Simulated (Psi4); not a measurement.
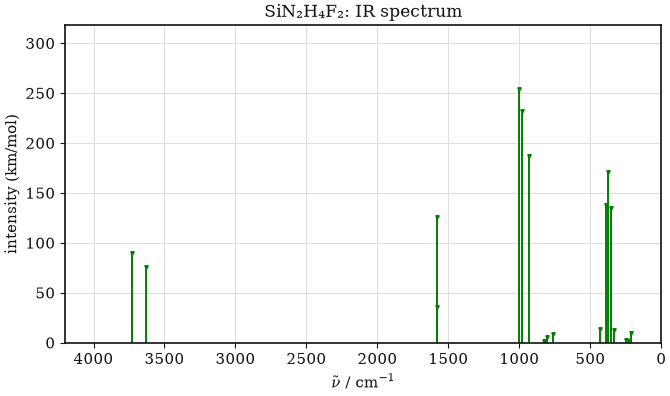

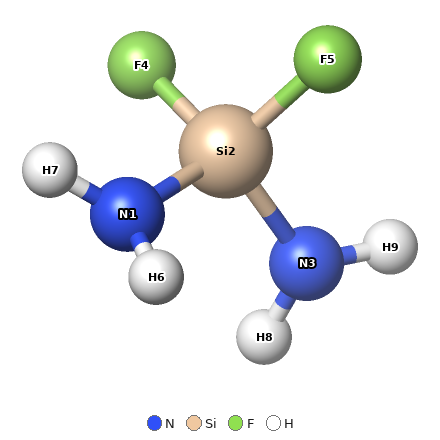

Infrared spectrum of SiN₂H₄F₂, SMILES N[Si](N)(F)F. Unscaled harmonic wavenumbers and double-harmonic intensities, PBE0/def2-TZVP (dispersion D4) with Psi4, at a geometry relaxed at this level, isolated molecule. Modes within 2 cm⁻¹ of each other count as one line, with their intensities summed.

Which lines are the most intense?

Answer. 1000.5 cm⁻¹ (254.4 km/mol), 979.2 cm⁻¹ (232.3 km/mol) and 930.6 cm⁻¹ (187.0 km/mol).

Which is the highest mode?

Answer. 3726.1 cm⁻¹ (90.1 km/mol).

List the modes.

Answer.
```csv
cm⁻¹,km/mol
212.6,9.6
225.7,2.0
248.0,2.8
333.0,12.2
356.4 (×2),134.9
376.7,170.6
388.7,137.5
430.0,14.0
766.6,8.4
803.9,5.6
824.6,1.1
930.6,187.0
979.2,232.3
1000.5,254.4
1578.7,125.7
1582.0,36.0
3629.7 (×2),76.1
3726.1 (×2),90.1
```
